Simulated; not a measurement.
# H on K(100): the work function

The potential energy of an electron, averaged over planes parallel to the surface, for a clean slab of K(100) and one with H on its upper face (LDA). Zero is each slab's Fermi level.

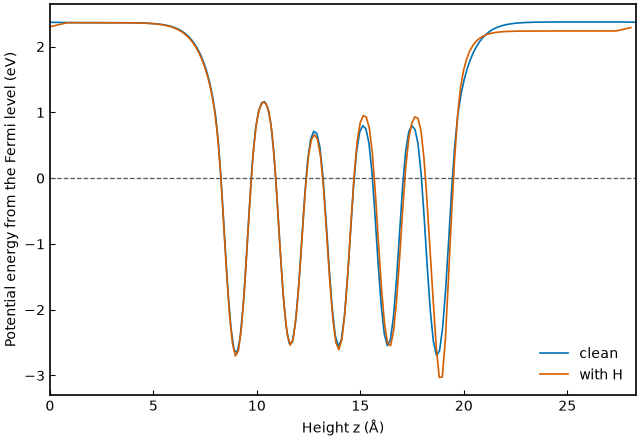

There is one H atom to 27.4 Å² of surface. H lowers the work function of the covered face from 2.37 to 2.24 eV; the bare lower face of the same slab stays at 2.36 eV. A drop means that the layer carries a dipole with its positive end outwards, of 0.02 e Å for each adsorbate. The slopes at the cell's edges are the counter-step of the dipole correction.

Unless a measurement is named, the values are calculated.

Wall times of the underlying runs (relaxation of atoms, LDA, k-mesh 6×6×1, cutoff 420 eV), all on 4 threads of Arm Neoverse V1, shared host:

| formula | atoms | wall time |
| --- | --- | --- |
| K | 5 | 22 s |
| K5H | 6 | 28 s |
